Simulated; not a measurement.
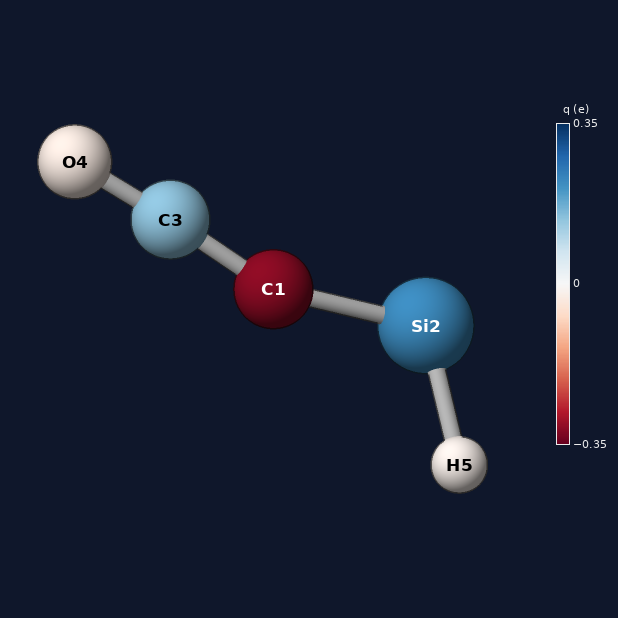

Atoms are coloured by their Mulliken charges. State: neutral, doublet. Computed geometry: PBE-D4/def2-SVP optimisation. No frequency run is at hand to confirm it as a minimum. Properties computed with UKS PBE-D4/def2-SVP.

Give the Mulliken charges atom by atom.

```tsv
atom	value (e)
C1	−0.31
Si2	0.22
C3	0.14
O4	−0.03
H5	−0.02
```

Mulliken values depend strongly on the basis set and can even reverse the polarity of a bond.

Time and hardware: the run behind this (5 atoms in its input) took 14 s of wall time on 2 threads of AMD EPYC 7R43. The host was shared with other jobs. The program was a development build.
